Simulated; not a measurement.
**La3PbC (Pm-3m): from the cell to its phonons**

Task: relax La3PbC (Pm-3m), then find its harmonic phonons.

Calculated with an electronic-structure code; DFT PBEsol, scalar-relativistic, plane waves, PAW; PAW set soft_1.

### Step 1. The starting structure

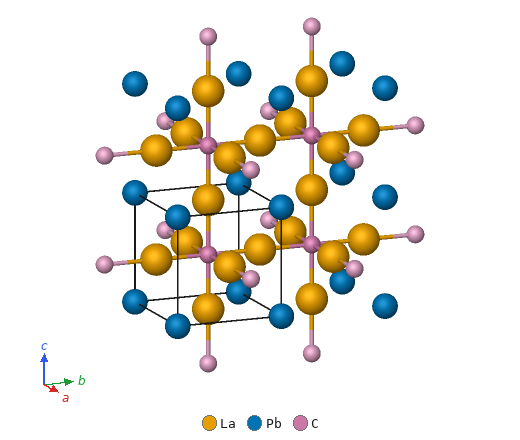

The starting structure, seen slightly off an axis (lanthanum orange, lead blue, carbon pink). 1×2×2 cells are drawn. Some periodic images of atoms are drawn too.

### Step 2. Bringing the structure to rest

Harmonic phonons are second derivatives at a point where the forces vanish, and they are wanted at zero stress, so atoms and cell are relaxed first.

Input file input.yaml:

```yaml
crystal:
  lattice:
    - [5.2391679967, 0.0, 0.0]
    - [0.0, 5.2391679967, 0.0]
    - [0.0, 0.0, 5.2391679967]
  atoms:
    - { symbol: La, position: [0.5, 0.0, 0.5] }
    - { symbol: La, position: [0.0, 0.5, 0.5] }
    - { symbol: La, position: [0.5, 0.5, 0.0] }
    - { symbol: Pb, position: [0.0, 0.0, 0.0] }
    - { symbol: C, position: [0.5, 0.5, 0.5] }
kpoints:
  mp_grid: { grid: [8, 8, 8] }
hamiltonian:
  xc: pbesol
  pseudopotentials: { kind: paw, paw: { folder: soft_1 }, xc_functional: pbe }
scf:
  occupations: { method: gaussian, width: 0.1 }
output:
  forces: true
  stress: true
  eigenvalues: true
  write_density: true
  write_potential: true
  elf: true
  volumetric_format: npy
relax:
  adjacent_minimum: "off"
  f_tol: 0.005
  max_steps: 80
  cell: { stress_tol: 0.05 }
```

Run with:

```bash
$ dft run input.yaml --threads 4 --pin off --max-ram 10240MiB --backend cpu --events-out ev --progress --plain --runs-dir out
```

Numbers of over 12 decimals in the logs are rounded to 6 here.

Log:

```text
Engine: dft, aarch64-unknown-linux-gnu
Pseudopotentials: kind: paw
Pseudopotential: La, paw, valence charge 11, recommended cutoff 420 eV (normal), soft_1/La.paw
Pseudopotential: Pb, paw, valence charge 14, recommended cutoff 420 eV (normal), soft_1/Pb.paw
Pseudopotential: C, paw, valence charge 4, recommended cutoff 420 eV (normal), soft_1/C.paw
Functional definition: PBEsol
  exchange = pbesol_x
  correlation = pbesol_c
Crystal: 5 atoms, lattice volume = 143.809 Å³
Basis set: ecut = 420 eV, 2801 PW (Γ), exchange–correlation on 72×72×72 points (8 copies of the dense FFT grid, shifted against one another)
Bands: 31, of which v1, the nominal top of the filled ones, is band 26 counted from 1 (25 counted from 0)
Symmetry: 48 space group operations
Space group: Pm-3m (ITA 221), of the structure as read, at distance tolerance 5.2e-5 Å
k-points: 35 of 512
Non-local potential: La, projectors of the file, l = 0: 3, l = 1: 2, l = 2: 2, l = 3: 3
Non-local potential: Pb, projectors of the file, l = 0: 2, l = 1: 2, l = 2: 2, l = 3: 1
Non-local potential: C, projectors of the file, l = 0: 2, l = 1: 2, l = 2: 1
PAW form: soft (Blöchl's): semilocal exchange-correlation on the pseudo side does not see the compensation charge
PAW frozen core: La, regenerated for the run's functional, and the local potential with it (the file was generated under x = pbe(κ = 0.804, μ = 0.219515), c = pbe(β = 0.066725))
PAW frozen core: Pb, regenerated for the run's functional, and the local potential with it (the file was generated under x = pbe(κ = 0.804, μ = 0.219515), c = pbe(β = 0.066725))
PAW frozen core: C, regenerated for the run's functional, and the local potential with it (the file was generated under x = pbe(κ = 0.804, μ = 0.219515), c = pbe(β = 0.066725))
PAW one-centre angular grid: La, 590 points (default); XC on 64 Gauss nodes
PAW one-centre angular grid: Pb, 590 points (default); XC on 64 Gauss nodes
PAW one-centre angular grid: C, 110 points (default); XC on 64 Gauss nodes
Initial density: superposition of atomic densities (chi_scale 0.1, normalization cell, long waves kept (reshape's long-wave potential 0.00 eV rms))
Initial wavefunctions: pseudopotential atomic-orbital guess
Functional: x = pbesol(κ = 0.804, μ = 0.123457), c = pbesol(β = 0.046)
SCF iter   1: F=—  HF=-30496.498057 eV  |F-HF|=—  |Δ(HF+E_count)|=         —  Δρ=6.64e-2  dr2=2.58e1  ethr=3.10e-3  ⟨swp⟩=5.9  Hψ=5178  notcnv=0
preconditioner: auto → Kerker (q_TF=auto, 2.295 Å⁻¹)  [metal: Δε(μ)=0.063 eV  Ē_g=11.249 eV  σ=0.100 eV  W_gap=0.34  n_scr=26 (ndim 8)  ℏωp=20.8 eV  f_vac=0.000  D(μ)=3.09/eV (n_scr^D=18)]
SCF iter   2: F=—  HF=-30491.896322 eV  |F-HF|=—  |Δ(HF+E_count)|=    4.60e0  Δρ=2.99e-2  dr2=5.67e0  ethr=3.10e-3  ⟨swp⟩=4.5  Hψ=2567  notcnv=0  defer=22
SCF iter   3: F=—  HF=-30490.583052 eV  |F-HF|=—  |Δ(HF+E_count)|=    1.31e0  Δρ=1.16e-2  dr2=8.46e-1  ethr=3.10e-3  ⟨swp⟩=4.0  Hψ=2329  notcnv=0  defer=27
SCF iter   4: F=—  HF=-30490.370061 eV  |F-HF|=—  |Δ(HF+E_count)|=   2.13e-1  Δρ=4.26e-3  dr2=3.54e-2  ethr=1.66e-3  ⟨swp⟩=3.7  Hψ=1954  notcnv=0  defer=28
SCF iter   5: F=—  HF=-30490.364674 eV  |F-HF|=—  |Δ(HF+E_count)|=   5.39e-3  Δρ=1.64e-3  dr2=8.77e-3  ethr=6.95e-5  ⟨swp⟩=2.1  Hψ=1463  notcnv=0  defer=26
SCF iter   6: F=—  HF=-30490.362800 eV  |F-HF|=—  |Δ(HF+E_count)|=   1.87e-3  Δρ=5.27e-4  dr2=5.72e-4  ethr=1.72e-5  ⟨swp⟩=2.5  Hψ=1666  notcnv=0  defer=26
SCF iter   7: F=—  HF=-30490.362690 eV  |F-HF|=—  |Δ(HF+E_count)|=   1.09e-4  Δρ=1.56e-4  dr2=6.43e-5  ethr=1.12e-6  ⟨swp⟩=2.0  Hψ=1564  notcnv=0  defer=26
SCF iter   8: F=—  HF=-30490.362681 eV  |F-HF|=—  |Δ(HF+E_count)|=   8.95e-6  Δρ=4.56e-5  dr2=5.63e-6  ethr=1.26e-7  ⟨swp⟩=2.0  Hψ=1480  notcnv=0  defer=26
SCF iter   9: F=—  HF=-30490.362681 eV  |F-HF|=—  |Δ(HF+E_count)|=   8.65e-7  Δρ=7.44e-6  dr2=1.49e-7  ethr=1.10e-8  ⟨swp⟩=2.3  Hψ=1756  notcnv=0  defer=26
SCF iter  10: F=-30490.362681 eV  HF=-30490.362681 eV  |F-HF|=7.37e-9  |Δ(HF+E_count)|=   1.01e-8  Δρ=2.25e-6  dr2=1.13e-8  ethr=1.96e-10  ⟨swp⟩=18.9  Hψ=10216  notcnv=0
SCF 1 converged in 10 iterations: F = -30490.362681 eV  dr2 = 1.13e-8
  greatest PAW one-centre occupation: 0.976 electrons in one spin orbital (limit 2), on the Pb atom at site 3 (counted from 0), in its partial waves of l = 2
relax step   1: F+E_penalty+E_count = -30490.36268060 eV  Δ(F+E_penalty+E_count) = +0.000e0 eV  max|allowed force component| = 1.012e-29 eV/Å  Δτ_max = 0.0000 Å  P = -2.462 GPa  Ω = 143.809 Å³  (10 SCF iters, dr2 threshold 1.00e-7 eV, accepted)
Crystal: 5 atoms, lattice volume = 131.668 Å³
Basis set: ecut = 420 eV, 2553 PW (Γ), exchange–correlation on 72×72×72 points (8 copies of the dense FFT grid, shifted against one another)
Initial density: handed on by an earlier stage of this run
Initial wavefunctions: those handed on with the density
iter 1 solved again at ethr=9.92e-4 eV; its pass at ethr=3.10e-3 eV (dr2=5.06e-1 eV) is discarded
SCF iter   1: F=—  HF=-30490.452921 eV  |F-HF|=—  |Δ(HF+E_count)|=         —  Δρ=1.23e-2  dr2=5.47e-1  ethr=9.92e-4  ⟨swp⟩=1.2  Hψ=7019  notcnv=0
preconditioner: auto → Kerker (q_TF=auto, 2.329 Å⁻¹)  [metal: Δε(μ)=0.057 eV  Ē_g=12.320 eV  σ=0.100 eV  W_gap=0.29  n_scr=26 (ndim 8)  ℏωp=21.7 eV  f_vac=0.000  D(μ)=1.96/eV (n_scr^D=6)]
SCF iter   2: F=—  HF=-30490.366582 eV  |F-HF|=—  |Δ(HF+E_count)|=   8.63e-2  Δρ=3.98e-3  dr2=5.99e-2  ethr=9.92e-4  ⟨swp⟩=2.9  Hψ=1619  notcnv=0
SCF iter   3: F=—  HF=-30490.354779 eV  |F-HF|=—  |Δ(HF+E_count)|=   1.18e-2  Δρ=2.17e-3  dr2=2.67e-2  ethr=1.17e-4  ⟨swp⟩=2.1  Hψ=1503  notcnv=0  defer=4
SCF iter   4: F=—  HF=-30490.347524 eV  |F-HF|=—  |Δ(HF+E_count)|=   7.26e-3  Δρ=6.27e-4  dr2=6.68e-4  ethr=5.24e-5  ⟨swp⟩=2.0  Hψ=1360  notcnv=0  defer=6
SCF iter   5: F=—  HF=-30490.347441 eV  |F-HF|=—  |Δ(HF+E_count)|=   8.24e-5  Δρ=1.80e-4  dr2=1.07e-4  ethr=1.31e-6  ⟨swp⟩=2.0  Hψ=1957  notcnv=0  defer=6
SCF iter   6: F=—  HF=-30490.347437 eV  |F-HF|=—  |Δ(HF+E_count)|=   4.74e-6  Δρ=4.00e-5  dr2=3.41e-6  ethr=2.10e-7  ⟨swp⟩=2.1  Hψ=1402  notcnv=0  defer=6
SCF iter   7: F=-30490.347436 eV  HF=-30490.347436 eV  |F-HF|=1.77e-7  |Δ(HF+E_count)|=   5.66e-7  Δρ=1.26e-5  dr2=2.94e-7  ethr=9.80e-10  ⟨swp⟩=17.1  Hψ=11251  notcnv=0
SCF 2 converged in 7 iterations: F = -30490.347436 eV  dr2 = 2.94e-7
relax step   2: F+E_penalty+E_count = -30490.34743577 eV  Δ(F+E_penalty+E_count) = +1.524e-2 eV  max|allowed force component| = 1.988e-29 eV/Å  Δτ_max = 0.0000 Å  P = +3.300 GPa  Ω = 131.668 Å³  energy of the carried Pulay correction = +2.293e-3 eV  (7 SCF iters, dr2 threshold 5.00e-7 eV, rejected (line search))
Crystal: 5 atoms, lattice volume = 138.359 Å³
Basis set: ecut = 420 eV, 2721 PW (Γ), exchange–correlation on 72×72×72 points (8 copies of the dense FFT grid, shifted against one another)
iter 1 solved again at ethr=4.01e-4 eV; its pass at ethr=3.10e-3 eV (dr2=2.04e-1 eV) is discarded
SCF iter   1: F=—  HF=-30490.448702 eV  |F-HF|=—  |Δ(HF+E_count)|=         —  Δρ=7.42e-3  dr2=2.19e-1  ethr=4.01e-4  ⟨swp⟩=1.1  Hψ=7111  notcnv=0
preconditioner: auto → Kerker (q_TF=auto, 2.310 Å⁻¹)  [metal: Δε(μ)=0.040 eV  Ē_g=12.419 eV  σ=0.100 eV  W_gap=0.22  n_scr=26 (ndim 8)  ℏωp=21.2 eV  f_vac=0.000  D(μ)=2.69/eV (n_scr^D=18)]
SCF iter   2: F=—  HF=-30490.416275 eV  |F-HF|=—  |Δ(HF+E_count)|=   3.24e-2  Δρ=2.44e-3  dr2=2.23e-2  ethr=4.01e-4  ⟨swp⟩=2.3  Hψ=1500  notcnv=0
SCF iter   3: F=—  HF=-30490.411884 eV  |F-HF|=—  |Δ(HF+E_count)|=   4.39e-3  Δρ=1.27e-3  dr2=9.32e-3  ethr=4.38e-5  ⟨swp⟩=2.0  Hψ=1474  notcnv=0
SCF iter   4: F=—  HF=-30490.409303 eV  |F-HF|=—  |Δ(HF+E_count)|=   2.58e-3  Δρ=2.23e-4  dr2=1.35e-4  ethr=1.83e-5  ⟨swp⟩=2.0  Hψ=1347  notcnv=0
SCF iter   5: F=—  HF=-30490.409277 eV  |F-HF|=—  |Δ(HF+E_count)|=   2.60e-5  Δρ=9.37e-5  dr2=2.61e-5  ethr=2.65e-7  ⟨swp⟩=2.0  Hψ=1963  notcnv=0
SCF iter   6: F=—  HF=-30490.409286 eV  |F-HF|=—  |Δ(HF+E_count)|=   8.83e-6  Δρ=1.76e-5  dr2=6.58e-7  ethr=5.11e-8  ⟨swp⟩=2.6  Hψ=1708  notcnv=0
SCF iter   7: F=—  HF=-30490.409285 eV  |F-HF|=—  |Δ(HF+E_count)|=   1.57e-6  Δρ=5.24e-6  dr2=3.52e-8  ethr=1.29e-9  ⟨swp⟩=2.4  Hψ=1661  notcnv=0
SCF iter   8: F=—  HF=-30490.409285 eV  |F-HF|=—  |Δ(HF+E_count)|=   2.82e-9  Δρ=1.31e-6  dr2=2.40e-9  ethr=6.89e-11  ⟨swp⟩=2.3  Hψ=1877  notcnv=0
SCF iter   9: F=—  HF=-30490.409285 eV  |F-HF|=—  |Δ(HF+E_count)|=  2.87e-10  Δρ=4.26e-7  dr2=2.21e-10  ethr=4.71e-12  ⟨swp⟩=2.1  Hψ=1776  notcnv=0
SCF iter  10: F=-30490.409285 eV  HF=-30490.409285 eV  |F-HF|=3.64e-12  |Δ(HF+E_count)|=  1.82e-11  Δρ=7.92e-8  dr2=7.86e-12  ethr=1.00e-12  ⟨swp⟩=11.6  Hψ=7390  notcnv=0
SCF 3 converged in 10 iterations: F = -30490.409285 eV  dr2 = 7.86e-12
relax step   3: F+E_penalty+E_count = -30490.40928465 eV  Δ(F+E_penalty+E_count) = -4.660e-2 eV  max|allowed force component| = 2.343e-30 eV/Å  Δτ_max = 0.0000 Å  P = -0.151 GPa  Ω = 138.359 Å³  energy of the carried Pulay correction = +1.005e-3 eV  (10 SCF iters, accepted)
[...]
relax step   4: F+E_penalty+E_count = -30490.40950225 eV  Δ(F+E_penalty+E_count) = -2.176e-4 eV  max|allowed force component| = 5.772e-30 eV/Å  Δτ_max = 0.0000 Å  P = +0.008 GPa  Ω = 138.017 Å³  energy of the carried Pulay correction = +1.069e-3 eV  (6 SCF iters, dr2 threshold 5.71e-8 eV, accepted)
Initial wavefunctions: pseudopotential atomic-orbital guess (no wavefunctions were taken with the density)
iter 1 solved again at ethr=1.31e-7 eV; its pass at ethr=3.10e-3 eV (dr2=6.70e-5 eV) is discarded
SCF iter   1: F=—  HF=-30490.408594 eV  |F-HF|=—  |Δ(HF+E_count)|=         —  Δρ=4.30e-5  dr2=4.56e-7  ethr=1.31e-7  ⟨swp⟩=5.3  Hψ=9305  notcnv=0
preconditioner: auto → Kerker (q_TF=auto, 2.311 Å⁻¹)  [metal: Δε(μ)=0.047 eV  Ē_g=12.363 eV  σ=0.100 eV  W_gap=0.25  n_scr=26 (ndim 8)  ℏωp=21.2 eV  f_vac=0.000  D(μ)=2.51/eV (n_scr^D=18)]
SCF iter   2: F=—  HF=-30490.408605 eV  |F-HF|=—  |Δ(HF+E_count)|=   1.12e-5  Δρ=2.23e-5  dr2=1.03e-7  ethr=8.93e-10  ⟨swp⟩=2.1  Hψ=1985  notcnv=0
SCF iter   3: F=—  HF=-30490.408605 eV  |F-HF|=—  |Δ(HF+E_count)|=   1.82e-7  Δρ=5.95e-6  dr2=2.10e-8  ethr=2.03e-10  ⟨swp⟩=2.1  Hψ=1684  notcnv=0
SCF iter   4: F=—  HF=-30490.408605 eV  |F-HF|=—  |Δ(HF+E_count)|=   7.95e-9  Δρ=1.04e-6  dr2=7.33e-10  ethr=4.11e-11  ⟨swp⟩=2.0  Hψ=1384  notcnv=0
SCF iter   5: F=-30490.408605 eV  HF=-30490.408605 eV  |F-HF|=7.28e-12  |Δ(HF+E_count)|=  1.06e-10  Δρ=1.60e-7  dr2=2.39e-11  ethr=1.00e-12  ⟨swp⟩=7.0  Hψ=7128  notcnv=0
SCF 5 converged in 5 iterations: F = -30490.408605 eV  dr2 = 2.39e-11
relax step   5: F+E_penalty+E_count = -30490.40860504 eV  Δ(F+E_penalty+E_count) = +8.972e-4 eV  max|allowed force component| = 1.367e-30 eV/Å  Δτ_max = 0.0000 Å  P = -0.001 GPa  Ω = 138.017 Å³  stress off target by 1.39e-3 GPa  SCF on the basis re-selected at this cell (its energy is not comparable with the rows above)  (5 SCF iters)
basis re-selected at this cell: Δ(F+E_penalty+E_count) = +8.972e-4 eV, ΔP = -0.009 GPa vs the last step (what re-selecting the basis moved, of the pressure what is left beyond the Pulay correction that the steps carried, after the strain that the cell walked since its last selection, with what the two solves' SCF thresholds leave and, on support functions, any second-order correction that the steps lacked; it is no m [...]
SCF converged after 5 iterations
Free energy (F): -30490.408605 eV
Harris-Foulkes:  -30490.408605 eV  (|F-HF|=7.28e-12)
Internal energy: -30490.396055 eV  (E = F + TS)
E sigma→0 (E₀):  -30490.402330 eV
Entropy (-TS):   -0.012550 eV (-2.510 meV/atom)
Fermi energy:    11.631893 eV
--- Per-component energies (eV) ---
  E_band       = -107.004898
  E_kinetic    = 939.743515
  E_local      = -1996.347549  (includes V_loc(G=0)·N_el)
  E_nonlocal   = 600.335664
  E_hartree    = 744.597039
  E_xc         = -675.543777
  E_vxc        = -629.298794  (∫ρ·V_xc dr)
  E_paw        = -26331.353108  (= ΣΔE_a)
  E_vpaw       = -510.631851  (= ΣTr[D̂ρ^β])
  E_aug_tail   = 0.000001  (compensation charges beyond the density's cutoff)
  E_ewald      = -3772.418219
  E_core_change = 0.590379  (= ΣΔE_core)
  E_smearing   = -0.012550  (= −TS)
  E_closure    = -0.000000  (closes the sum)
  Σ components = -30490.408605   (vs F -30490.408605, Δ=0.00e0)
--- Forces (eV/Å), atoms counted from 1 ---
  atom   1  La    -0.00000000     0.00000000     0.00000000
  atom   2  La    -0.00000000    -0.00000000     0.00000000
  atom   3  La     0.00000000    -0.00000000     0.00000000
  atom   4  Pb    -0.00000000     0.00000000    -0.00000000
  atom   5  C     -0.00000000    -0.00000000     0.00000000
  max |Σ_I F_I| component: 4.60e-30 eV/Å
--- Stress (GPa, compression-positive) ---
       -0.001386       0.000000       0.000000
        0.000000      -0.001386      -0.000000
        0.000000      -0.000000      -0.001386
  P = ⅓ Tr σ = -0.0014 GPa (-0.014 kbar)
--- Band table (eV; the first three rows and the last of 35) ---
  k-point 0: bands = [... 22 lower, 10.8999, 10.8999, 11.6228, 11.6228, 11.6228, 11.6868, 11.6868, 11.6868, ... 1 higher]
  k-point 1: bands = [... 22 lower, 10.8411, 10.9369, 11.2622, 11.5375, 11.5375, 11.5889, 11.8997, 11.8997, ... 1 higher]
  k-point 2: bands = [... 22 lower, 10.5886, 11.0359, 11.2457, 11.3611, 11.3611, 11.8514, 12.3727, 12.3727, ... 1 higher]
  k-point 34: bands = [... 22 lower, 11.0405, 11.0405, 11.0405, 12.7159, 12.7159, 12.7159, 13.0662, 13.0662, ... 1 higher]
--- Relaxed structure (4 steps of the walk, 3 accepted, 1 SCFs on fresh bases) ---
  F+E_penalty+E_count = -30490.40860504 eV   max|allowed force component| = 1.367e-30 eV/Å   (the final SCF, on the basis selected at the relaxed cell)
  cell:  # Å, volume = 138.0166 Å³
    - [5.167857, 0, 0]
    - [0, 5.167857, 0.0]
    - [0, 0.0, 5.167857]
  atoms:
    - { symbol: La, position: [0.5, 0, 0.5] }
    - { symbol: La, position: [0, 0.5, 0.5] }
    - { symbol: La, position: [0.5, 0.5, 0] }
    - { symbol: Pb, position: [0, 0, 0] }
    - { symbol: C, position: [0.5, 0.5, 0.5] }
```

Elapsed: 19 s, on 4 threads of Arm Neoverse V1, shared host; peak memory 0.57 GiB.

Step by step:

```csv
step,energy less that of the first step (eV),largest force component (eV/Å),pressure (GPa),volume (Å³)
1,0.0000,0.0000,-2.46,143.81
2,0.0152,0.0000,3.30,131.67
3,-0.0466,0.0000,-0.15,138.36
4,-0.0468,0.0000,0.01,138.02
5*,-0.0459,0.0000,0.00,138.02
```

Relaxation steps marked * repeat the geometry before them on a plane-wave basis chosen anew for their cell, so energy and pressure can jump there. Relaxation step 2 was tried and not accepted.

Forces are held to the 48 operations that the run works with; a distortion that breaks them can't arise in this run.

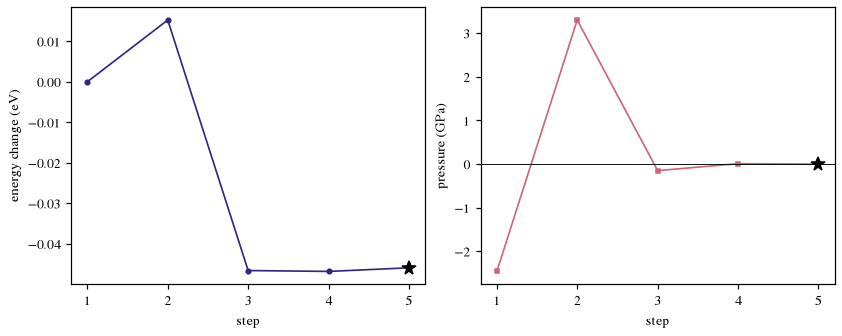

Energy and pressure along the relaxation. Stars mark steps on a basis chosen anew.

```csv
"conventional cell, symmetrised",before,after,change
a (Å),5.239,5.168,-1.4 %
b (Å),5.239,5.168,-1.4 %
c (Å),5.239,5.168,-1.4 %
volume (Å³/atom),28.76,27.60,-4.0 %
```

This step gave:

```
pressure          : -0.001386 GPa
volume per atom   : 27.60 Å³
gap on the k-mesh : 0 eV
```

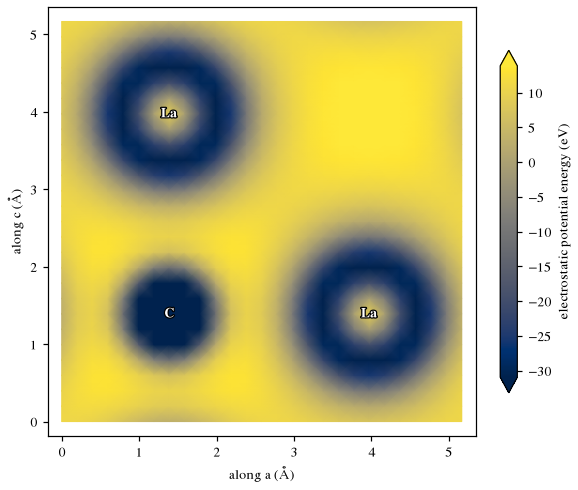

Electrostatic potential energy in the ac plane at fractional y = 0.500, with atoms of La and C within 0.2 Å of it. With pseudopotentials it is smooth inside the atoms' cores, unlike the true potential. The map starts off the cell's origin, so that atoms lie inside it.

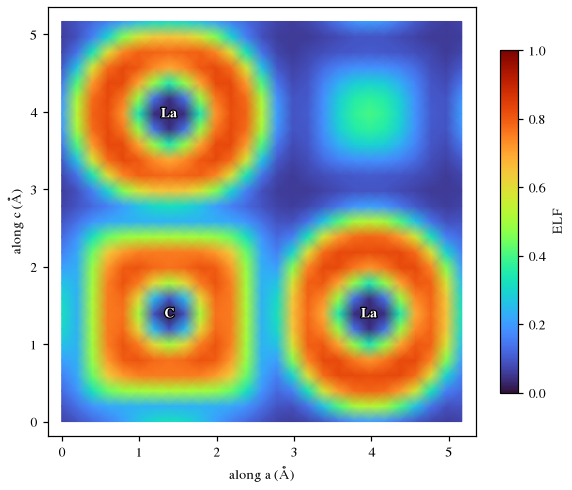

ELF in the ac plane at fractional y = 0.500, with atoms of La and C within 0.2 Å of it. It is the smooth field of the valence electrons, not physical close to the nuclei. The map starts off the cell's origin, so that atoms lie inside it.

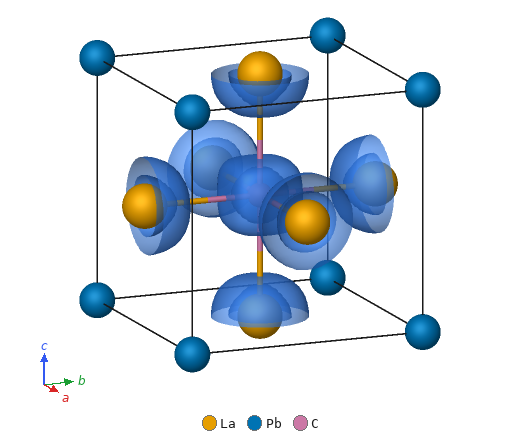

Surface of ELF = 0.76.

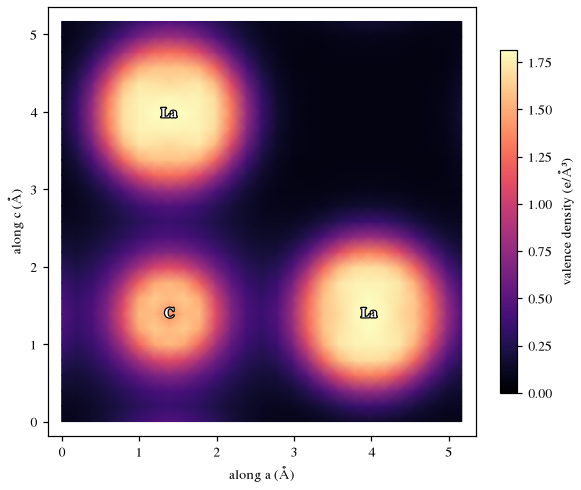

Valence density in the ac plane at fractional y = 0.500, with atoms of La and C within 0.2 Å of it. It is the smooth field of the valence electrons, not physical close to the nuclei. The map starts off the cell's origin, so that atoms lie inside it.

In this step the volume went from 28.76 to 27.60 Å³/atom.

### Step 3. Relaxing to small forces for the phonons

Phonons need a cell at rest on their own settings, so the relaxation is repeated with tight tolerances on forces and stress, using the mesh and the filling of the phonon run that follows.

input.yaml, the sections that differ from step 2:

```yaml
crystal:
  lattice:
    - [5.1678566755, 0.0, 0.0]
    - [0.0, 5.1678566755, 0.0]
    - [0.0, 0.0, 5.1678566755]
  atoms:
    - { symbol: La, position: [0.5, 0.0, 0.5] }
    - { symbol: La, position: [0.0, 0.5, 0.5] }
    - { symbol: La, position: [0.5, 0.5, 0.0] }
    - { symbol: Pb, position: [0.0, 0.0, 0.0] }
    - { symbol: C, position: [0.5, 0.5, 0.5] }
scf:
  occupations: { method: methfessel_paxton, width: 0.2 }
output:
  forces: true
  stress: true
  eigenvalues: true
relax:
  adjacent_minimum: "off"
  f_tol: 0.001
  max_steps: 60
  cell: { stress_tol: 0.01 }
# kpoints, hamiltonian: as in step 2
```

Log:

```text
[...]
Crystal: 5 atoms, lattice volume = 138.017 Å³
Basis set: ecut = 420 eV, 2721 PW (Γ), exchange–correlation on 72×72×72 points (8 copies of the dense FFT grid, shifted against one another)
Bands: 31, of which v1, the nominal top of the filled ones, is band 26 counted from 1 (25 counted from 0)
Symmetry: 48 space group operations
[...]
k-points: 35 of 512
[...]
--- Relaxed structure (1 steps of the walk, 1 accepted, 1 SCFs on fresh bases) ---
[...]
cell:  # Å, volume = 138.0166 Å³
    - [5.1678566755, 0.0, 0.0]
    - [0.0, 5.1678566755, 0.0]
    - [0.0, 0.0, 5.1678566755]
  atoms:
    - { symbol: La, position: [0.5, 0.0, 0.5] }
    - { symbol: La, position: [0.0, 0.5, 0.5] }
    - { symbol: La, position: [0.5, 0.5, 0.0] }
    - { symbol: Pb, position: [0.0, 0.0, 0.0] }
    - { symbol: C, position: [0.5, 0.5, 0.5] }
[key lines of the parts left out:]
SCF converged after 6 iterations
Free energy (F): -30490.401181 eV
Fermi energy:    11.638616 eV
P = ⅓ Tr σ = -0.0031 GPa (-0.031 kbar)
```

Elapsed: 7 s, on 4 threads; peak memory 0.55 GiB.

Little changed from the start: no atom moved by 0.005 Å and no cell edge by 0.1 %.

This step gave:

```
pressure : -0.003121 GPa
```

The forces vanish by symmetry and the pressure is -0.003 GPa, within the tolerances set. The cell now holds 27.60 Å³/atom.

(Continued in part 2 of 3.)

[Logs are printed without paths, hosts, clocks, repeated set-up lines and the standing remarks that a program may print on its own settings, such as how far it seeks lower states.]

[Hosts, paths, dates, database ids (printed as entryN), source tags and the programs' standing remarks are cut or masked in the printed files.]
